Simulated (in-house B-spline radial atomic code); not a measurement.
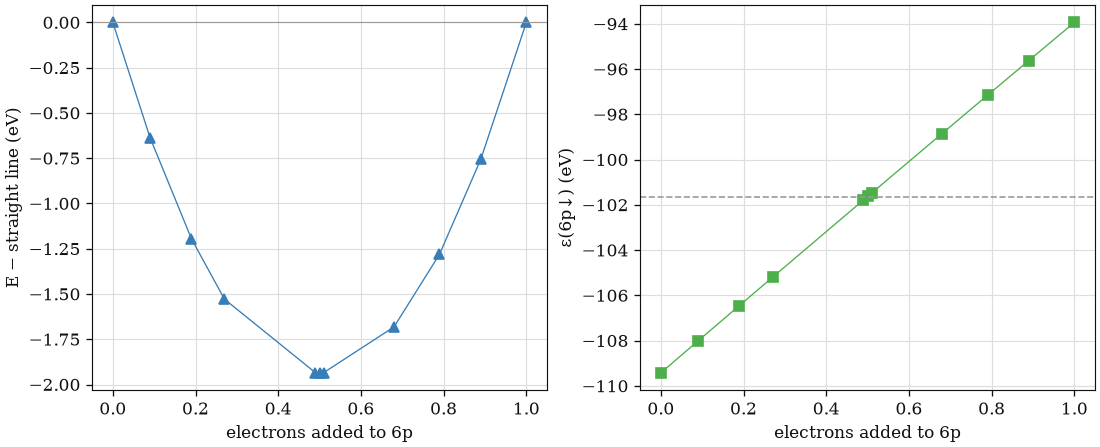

The calculation used an in-house B-spline radial code at this level: scalar-relativistic (spin-free one-electron X2C) PBE, spin-polarised, spherical fractional occupations, Fermi nucleus, basis-set limit. The occupation of the 6p shell is varied from Sg⁶⁺ ([Xe] 4f14 5d10 5f14 6s2 6p5 6d1 (high spin)) to Sg⁵⁺ ([Rn] 5f14 6d1 (high spin)), with spherical fractional occupations. The plot shows the total energy less the straight line between the end points, and the eigenvalue of 6p↓ (the dashed line is minus the energy to take the whole electron out).

Q: Describe the curve.

A: The curve is convex (below the straight line), with the largest deviation among the points computed, −1.94 eV, at 0.5. The end points differ by 101.6 eV, the energy to take the electron out. The eigenvalue, which is the slope of the energy (Janak's theorem), moves from −109.4 eV at 0 to −93.9 eV at 1; for a straight line it would stay constant, and a parabola would sag by an eighth of this change, scaled to a whole electron, 1.93 eV. Convexity is the mark of the delocalisation error, which puts fractional charges too low; for p, d and f shells the spherical spreading of the fraction adds to it. The shell lies under occupied ones, so the straight line is a guide here rather than an exact condition.

Timing: 11 timed runs behind this needed 0.31 to 0.48 s of wall time each (median 0.31 s), on one thread (processor not recorded).
